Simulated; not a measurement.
## Geometry relaxation, with input and output: Zn3N (part 1 of 2)

The run: geometry relaxation of Zn3N (8 atoms in the cell). Method and program: DFT PBE, scalar-relativistic, plane waves, PAW.

The structure was made by swapping elements on the sites of another compound; it need not be a known phase. The run did not end well. It belongs to a series of runs on one base structure; here: Cu3Au (L1_2) type (Pm-3m, No. 221); cell x2, atoms moved at random (sigma 0.1 Å) and cell strained at random (1.5 %), then relaxed without symmetry.

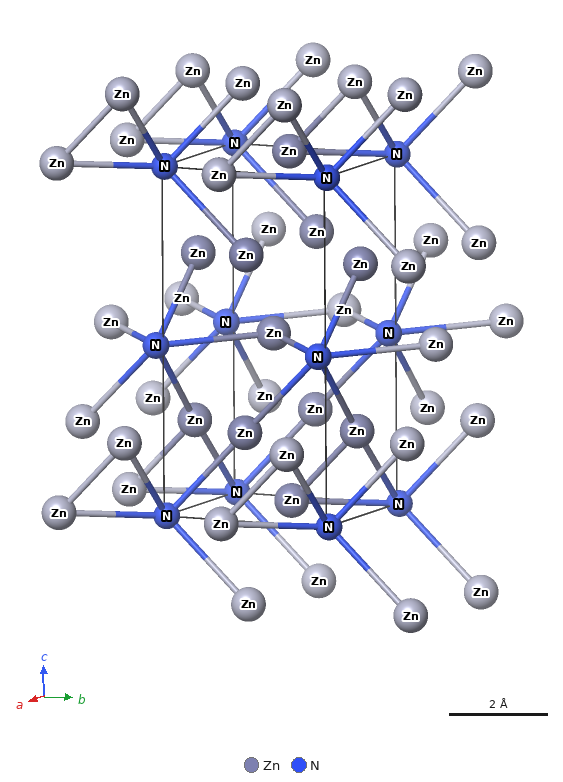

Fig. 1: The structure as given in the input (ball-and-stick view of the cell of the calculation, seen slightly off an axis; neighbours outside the cell are drawn fainter).

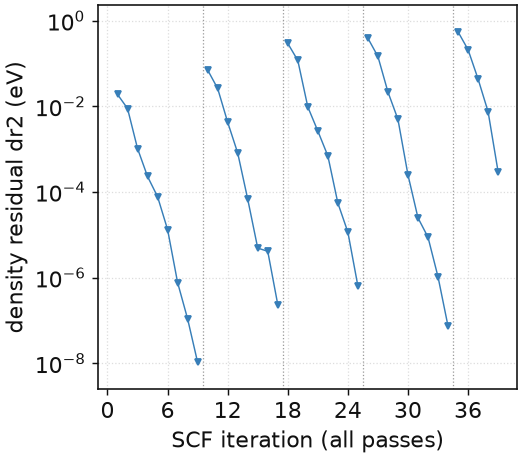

Fig. 2: Convergence of the self-consistent field: density residual dr2 against the SCF iteration. Dotted lines part the SCF passes that the log prints in full.

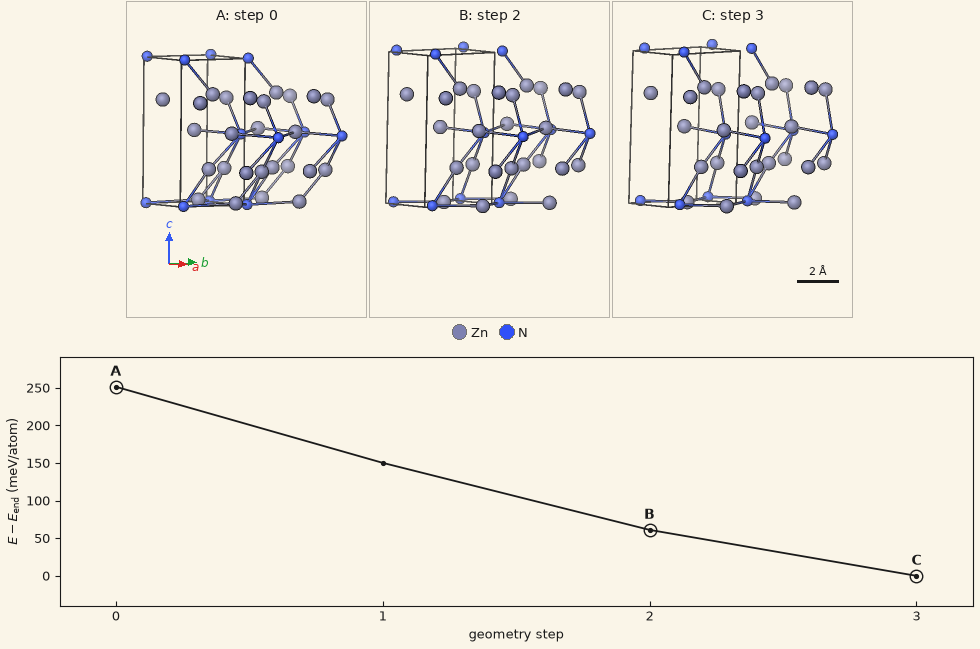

Fig. 3: Frames of the relaxation (ball-and-stick view of the cell of the calculation, repeated 2 × 2 × 1, seen at an oblique angle) above the curves, on which the letters mark them (the first geometry is step 0 here and step 1 in the log).

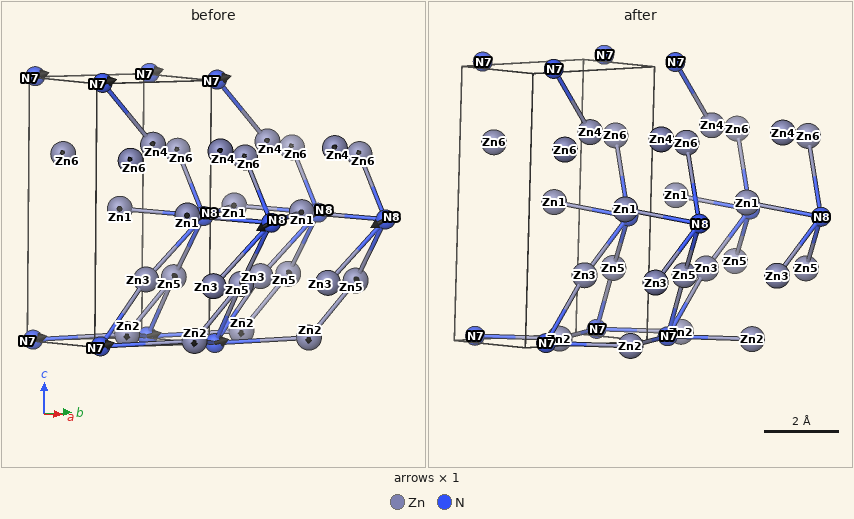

Fig. 4: Before (left) and after (right) the relaxation, at one scale (ball-and-stick view of the cell of the calculation, repeated 2 × 2 × 1, seen at an oblique angle). The black arrows give the displacements (without the part carried along by the change of the cell), at true length. The run was cut off at its time limit before the relaxation converged, so the last structure is only a point on the way. The energy falls by 251 meV per atom in 3 geometry steps. The largest force component goes from 3.6 to 0.72 eV/Å. The pressure goes from 14.68 to 1.47 GPa. The atom that moves furthest relative to the cell is N8 (0.48 Å). Largest moves by element: N 0.48 Å, Zn 0.19 Å. The volume changes by +10.2 %, with a 3.617 → 3.661 Å (+1.2 %), b 3.629 → 3.807 Å (+4.9 %), c 7.235 → 7.524 Å (+4.0 %), α 90.3° → 87.3°, β 89.1° → 89.6°, γ 89.6° → 86.9°. Among the contacts that change: Zn2–Zn5 2.117 → 2.541 Å, Zn1–N8 2.509 → 2.843 Å, Zn2–N7 2.627 → 2.327 Å, Zn6–N8 2.428 → 2.710 Å. Among the angles that change: Zn3–N8–Zn6 119.3° → 137.8°, Zn2–N7–Zn2 92.6° → 109.4°, N7–Zn2–N7 92.6° → 109.4°. The space group stays P1 (No. 1). (Atoms are counted from 1 in the order of the input.)

The input that produced these results follows, with the program's output.

Input file:
```yaml
crystal:
  lattice:
    - [0.0286952874, 3.6164364373, 0.0138708696]
    - [-0.0084545636, 0.0138708696, 3.6285508987]
    - [7.2349888091, 0.0573905748, -0.0169091271]
  atoms:
    - { symbol: Zn, position: [0.5399443511, 0.4814098008, 0.5077123849] }
    - { symbol: Zn, position: [0.5076415837, 0.5722897145, 1.0296496569] }
    - { symbol: Zn, position: [-0.0557665106, 0.4766721368, 0.2497893471] }
    - { symbol: Zn, position: [-0.0205716099, 0.5072578989, 0.7618327934] }
    - { symbol: Zn, position: [0.5055262439, -0.0223044478, 0.2410108957] }
    - { symbol: Zn, position: [0.5026002463, 0.0039032017, 0.7206305984] }
    - { symbol: "N", position: [1.0335217177, 0.0303582835, 0.0037726531] }
    - { symbol: "N", position: [0.9871039776, -0.0495865884, 0.4856016705] }
basis:
  ecutwfc: 420
kpoints:
  mp_grid: { grid: [6, 6, 4] }
hamiltonian:
  xc: pbe
scf:
  occupations: { method: gaussian, width: 0.1 }
output:
  forces: true
  stress: true
  eigenvalues: true
relax:
  adjacent_minimum: "off"
  f_tol: 0.015
  max_steps: 120
  cell: { stress_tol: 0.15 }
```

Run as:
```bash
dft run input.yaml --threads 1 --pin off --max-ram 2560MiB --backend cpu --events-out ev --progress --plain --runs-dir out
```

Log:
```
Engine: dft, aarch64-unknown-linux-gnu
Pseudopotentials: kind: paw
Pseudopotential: Zn, paw, valence charge 12, recommended cutoff 420 eV (normal), Zn.paw
Pseudopotential: N, paw, valence charge 5, recommended cutoff 420 eV (normal), N.paw
Functional definition: PBE
  parameter kappa = 0.804
  parameter beta = 0.06672455060314922
  exchange = pbe_x(kappa = kappa, mu = beta*pi^2/3)
  correlation = pbe_c(beta = beta)
Crystal: 8 atoms, lattice volume = 94.933 Å³
Basis set: ecut = 420 eV, 1833 PW (Γ), exchange–correlation on 50×50×100 points (8 copies of the dense FFT grid, shifted against one another)
Bands: 50, of which v1, the nominal top of the filled ones, is band 41 counted from 1 (40 counted from 0)
Symmetry: 1 space group operations
Space group: P1 (ITA 1), of the structure as read, at distance tolerance 4.6e-5 Å
k-points: 76 of 144 (time reversal used)
Non-local potential: Zn, projectors of the file, l = 0: 2, l = 1: 2, l = 2: 3, l = 3: 1
Non-local potential: N, projectors of the file, l = 0: 2, l = 1: 2, l = 2: 1
PAW form: soft (Blöchl's): semilocal exchange-correlation on the pseudo side does not see the compensation charge
PAW one-centre angular grid: Zn, 590 points (default); XC on 64 Gauss nodes
PAW one-centre angular grid: N, 110 points (default); XC on 64 Gauss nodes
Initial density: superposition of atomic densities (neutral atoms: chi_scale 0, normalization atom), corrected by the library's trained network
Initial wavefunctions: pseudopotential atomic-orbital guess
Functional: x = pbe(κ = 0.804, μ = 0.2195149727645171), c = pbe(β = 0.06672455060314922)
SCF iter   1: F=—  HF=-20674.931552 eV  |F-HF|=—  |Δ(HF+E_count)|=         —  Δρ=4.10e-3  dr2=1.91e-2  ethr=1.77e-3  ⟨swp⟩=9.1  Hψ=17559  notcnv=0  defer=17
preconditioner: auto → Kerker (q_TF=auto, 2.663 Å⁻¹)  [metal: Δε(μ)=0.018 eV  Ē_g=10.868 eV  σ=0.100 eV  W_gap=0.10  n_scr=38 (ndim 8)  ℏωp=34.5 eV  f_vac=0.000  D(μ)=2.76/eV (n_scr^D=16)]
SCF iter   2: F=—  HF=-20674.930166 eV  |F-HF|=—  |Δ(HF+E_count)|=   1.39e-3  Δρ=2.48e-3  dr2=8.95e-3  ethr=2.33e-5  ⟨swp⟩=1.8  Hψ=4877  notcnv=0  defer=21
SCF iter   3: F=—  HF=-20674.929338 eV  |F-HF|=—  |Δ(HF+E_count)|=   8.28e-4  Δρ=1.07e-3  dr2=1.04e-3  ethr=1.09e-5  ⟨swp⟩=2.7  Hψ=6724  notcnv=0  defer=21
SCF iter   4: F=—  HF=-20674.928942 eV  |F-HF|=—  |Δ(HF+E_count)|=   3.96e-4  Δρ=4.60e-4  dr2=2.31e-4  ethr=1.27e-6  ⟨swp⟩=2.0  Hψ=6357  notcnv=0  defer=21
SCF iter   5: F=—  HF=-20674.928919 eV  |F-HF|=—  |Δ(HF+E_count)|=   2.34e-5  Δρ=1.76e-4  dr2=7.79e-5  ethr=2.82e-7  ⟨swp⟩=2.0  Hψ=6650  notcnv=0  defer=21
SCF iter   6: F=—  HF=-20674.928908 eV  |F-HF|=—  |Δ(HF+E_count)|=   1.00e-5  Δρ=6.65e-5  dr2=1.33e-5  ethr=9.50e-8  ⟨swp⟩=1.3  Hψ=3620  notcnv=0  defer=21
SCF iter   7: F=—  HF=-20674.928906 eV  |F-HF|=—  |Δ(HF+E_count)|=   2.04e-6  Δρ=2.04e-5  dr2=7.69e-7  ethr=1.62e-8  ⟨swp⟩=3.0  Hψ=6791  notcnv=0  defer=21
SCF iter   8: F=—  HF=-20674.928906 eV  |F-HF|=—  |Δ(HF+E_count)|=   1.64e-7  Δρ=9.39e-6  dr2=1.09e-7  ethr=9.38e-10  ⟨swp⟩=2.0  Hψ=6536  notcnv=0  defer=21
SCF iter   9: F=-20674.928906 eV  HF=-20674.928906 eV  |F-HF|=7.96e-9  |Δ(HF+E_count)|=   2.87e-8  Δρ=1.88e-6  dr2=1.05e-8  ethr=1.22e-10  ⟨swp⟩=9.1  Hψ=17343  notcnv=0
SCF 1 converged in 9 iterations: F = -20674.928906 eV  dr2 = 1.05e-8
  greatest PAW one-centre occupation: 0.988 electrons in one spin orbital (limit 2), on the Zn atom at site 4 (counted from 0), in its partial waves of l = 2
relax step   1: F+E_penalty+E_count = -20674.92890626 eV  Δ(F+E_penalty+E_count) = +0.000e0 eV  max|allowed force component| = 3.557e0 eV/Å  Δτ_max = 0.0000 Å  P = +14.681 GPa  Ω = 94.933 Å³  (9 SCF iters, dr2 threshold 1.00e-7 eV, accepted)
Crystal: 8 atoms, lattice volume = 99.632 Å³
Basis set: ecut = 420 eV, 1947 PW (Γ), exchange–correlation on 50×50×100 points (8 copies of the dense FFT grid, shifted against one another)
Initial density: handed on by an earlier stage of this run
Initial wavefunctions: those handed on with the density
iter 1 solved again at ethr=8.62e-5 eV; its pass at ethr=3.10e-3 eV (dr2=7.07e-2 eV) is discarded
SCF iter   1: F=—  HF=-20675.756383 eV  |F-HF|=—  |Δ(HF+E_count)|=         —  Δρ=7.47e-3  dr2=7.09e-2  ethr=8.62e-5  ⟨swp⟩=1.3  Hψ=21395  notcnv=0
preconditioner: auto → Kerker (q_TF=auto, 2.641 Å⁻¹)  [metal: Δε(μ)=0.012 eV  Ē_g=10.608 eV  σ=0.100 eV  W_gap=0.07  n_scr=38 (ndim 8)  ℏωp=33.7 eV  f_vac=0.000  D(μ)=2.86/eV (n_scr^D=16)]
SCF iter   2: F=—  HF=-20675.744767 eV  |F-HF|=—  |Δ(HF+E_count)|=   1.16e-2  Δρ=3.66e-3  dr2=2.63e-2  ethr=8.62e-5  ⟨swp⟩=1.0  Hψ=3800  notcnv=0
SCF iter   3: F=—  HF=-20675.740187 eV  |F-HF|=—  |Δ(HF+E_count)|=   4.58e-3  Δρ=1.81e-3  dr2=4.27e-3  ethr=3.20e-5  ⟨swp⟩=2.0  Hψ=6717  notcnv=0
SCF iter   4: F=—  HF=-20675.738667 eV  |F-HF|=—  |Δ(HF+E_count)|=   1.52e-3  Δρ=7.28e-4  dr2=8.19e-4  ethr=5.20e-6  ⟨swp⟩=2.0  Hψ=6434  notcnv=0
SCF iter   5: F=—  HF=-20675.738553 eV  |F-HF|=—  |Δ(HF+E_count)|=   1.13e-4  Δρ=1.33e-4  dr2=6.84e-5  ethr=9.98e-7  ⟨swp⟩=2.9  Hψ=6760  notcnv=0
SCF iter   6: F=—  HF=-20675.738533 eV  |F-HF|=—  |Δ(HF+E_count)|=   2.00e-5  Δρ=7.44e-5  dr2=4.91e-6  ethr=8.34e-8  ⟨swp⟩=3.0  Hψ=6919  notcnv=0
SCF iter   7: F=—  HF=-20675.738534 eV  |F-HF|=—  |Δ(HF+E_count)|=   1.13e-6  Δρ=6.74e-5  dr2=4.14e-6  ethr=9.76e-10  ⟨swp⟩=7.7  Hψ=20324  notcnv=0
SCF iter   8: F=-20675.738532 eV  HF=-20675.738532 eV  |F-HF|=1.54e-7  |Δ(HF+E_count)|=   1.93e-6  Δρ=1.23e-5  dr2=2.36e-7  ethr=9.76e-10  ⟨swp⟩=3.1  Hψ=17085  notcnv=0
SCF 2 converged in 8 iterations: F = -20675.738532 eV  dr2 = 2.36e-7
relax step   2: F+E_penalty+E_count = -20675.73853230 eV  Δ(F+E_penalty+E_count) = -8.096e-1 eV  max|allowed force component| = 1.758e0 eV/Å  Δτ_max = 0.0698 Å  P = +5.748 GPa  Ω = 99.632 Å³  energy of the carried Pulay correction = -9.964e-3 eV  (8 SCF iters, dr2 threshold 8.00e-7 eV, accepted)
Crystal: 8 atoms, lattice volume = 103.319 Å³
Basis set: ecut = 420 eV, 2011 PW (Γ), exchange–correlation on 50×50×100 points (8 copies of the dense FFT grid, shifted against one another)
iter 1 solved again at ethr=3.63e-4 eV; its pass at ethr=3.10e-3 eV (dr2=2.98e-1 eV) is discarded
SCF iter   1: F=—  HF=-20676.517425 eV  |F-HF|=—  |Δ(HF+E_count)|=         —  Δρ=1.64e-2  dr2=2.97e-1  ethr=3.63e-4  ⟨swp⟩=1.2  Hψ=21899  notcnv=0
preconditioner: auto → Kerker (q_TF=auto, 2.625 Å⁻¹)  [metal: Δε(μ)=0.012 eV  Ē_g=10.442 eV  σ=0.100 eV  W_gap=0.07  n_scr=38 (ndim 8)  ℏωp=33.1 eV  f_vac=0.000  D(μ)=2.45/eV (n_scr^D=16)]
SCF iter   2: F=—  HF=-20676.472489 eV  |F-HF|=—  |Δ(HF+E_count)|=   4.49e-2  Δρ=8.57e-3  dr2=1.19e-1  ethr=3.63e-4  ⟨swp⟩=1.0  Hψ=3802  notcnv=0
SCF iter   3: F=—  HF=-20676.454110 eV  |F-HF|=—  |Δ(HF+E_count)|=   1.84e-2  Δρ=2.34e-3  dr2=9.75e-3  ethr=1.46e-4  ⟨swp⟩=2.8  Hψ=7592  notcnv=0
SCF iter   4: F=—  HF=-20676.452327 eV  |F-HF|=—  |Δ(HF+E_count)|=   1.78e-3  Δρ=1.36e-3  dr2=2.67e-3  ethr=1.19e-5  ⟨swp⟩=2.0  Hψ=6431  notcnv=0
SCF iter   5: F=—  HF=-20676.451716 eV  |F-HF|=—  |Δ(HF+E_count)|=   6.11e-4  Δρ=4.72e-4  dr2=7.02e-4  ethr=3.26e-6  ⟨swp⟩=2.4  Hψ=6704  notcnv=0
SCF iter   6: F=—  HF=-20676.451723 eV  |F-HF|=—  |Δ(HF+E_count)|=   6.99e-6  Δρ=1.40e-4  dr2=5.54e-5  ethr=8.56e-7  ⟨swp⟩=2.7  Hψ=6772  notcnv=0
SCF iter   7: F=—  HF=-20676.451712 eV  |F-HF|=—  |Δ(HF+E_count)|=   1.15e-5  Δρ=7.74e-5  dr2=1.16e-5  ethr=6.75e-8  ⟨swp⟩=2.0  Hψ=6335  notcnv=0
SCF iter   8: F=-20676.451708 eV  HF=-20676.451709 eV  |F-HF|=2.79e-7  |Δ(HF+E_count)|=   2.83e-6  Δρ=1.99e-5  dr2=6.40e-7  ethr=9.76e-10  ⟨swp⟩=6.0  Hψ=22738  notcnv=0
SCF 3 converged in 8 iterations: F = -20676.451708 eV  dr2 = 6.40e-7
  greatest PAW one-centre occupation: 0.987 electrons in one spin orbital (limit 2), on the Zn atom at site 4 (counted from 0), in its partial waves of l = 2
```

Timing: the PBE cell relaxation behind this (8 atoms in its input) was stopped at its time limit after 3.9 min of wall time on one thread of Arm Neoverse V2, with a peak memory of 0.51 GiB. The host was shared, so the time is rough. The program was a development build.
